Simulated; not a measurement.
# Layer-resolved density of states of ZrSi₂N₄ monolayer

The density of states of ZrSi₂N₄ monolayer, projected onto the atoms of each layer (PBE-D3(BJ), 18 × 18 k-points in the plane). Symbols along the top name the layers, the dashed line is the valence edge. The brightest or darkest 1 % of values share one colour.

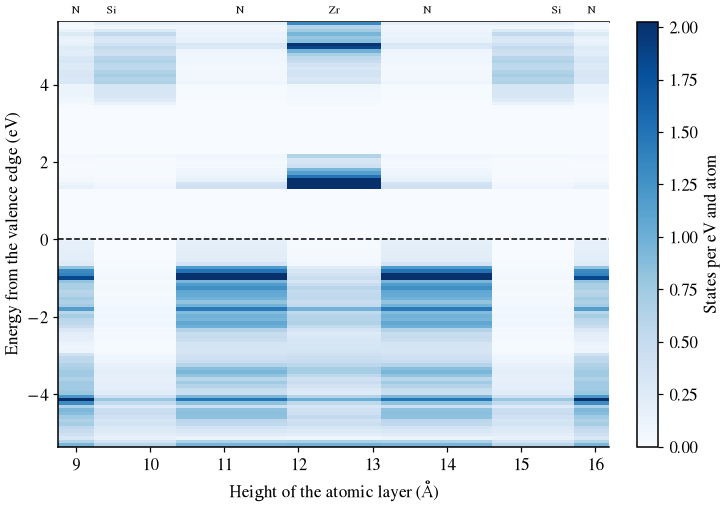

On this mesh of k-points the gap is 1.28 eV, and no layer has states in it. In the top 1 eV of the valence band the N layers at 11.2 and 13.7 Å have the most states per atom (0.72 per eV), in the lowest 1 eV of the conduction band the Zr layer at 12.5 Å (1.43). Whether such a sheet can be made isn't tested here.

Values given without a source come from calculations.

Run time: 20 s on 2 threads of Arm Neoverse V2, shared host (SCF, bands and DOS, PBE-D3(BJ), ZrSi2N4, 7 atoms, k-mesh 18×18×1, cutoff 420 eV).
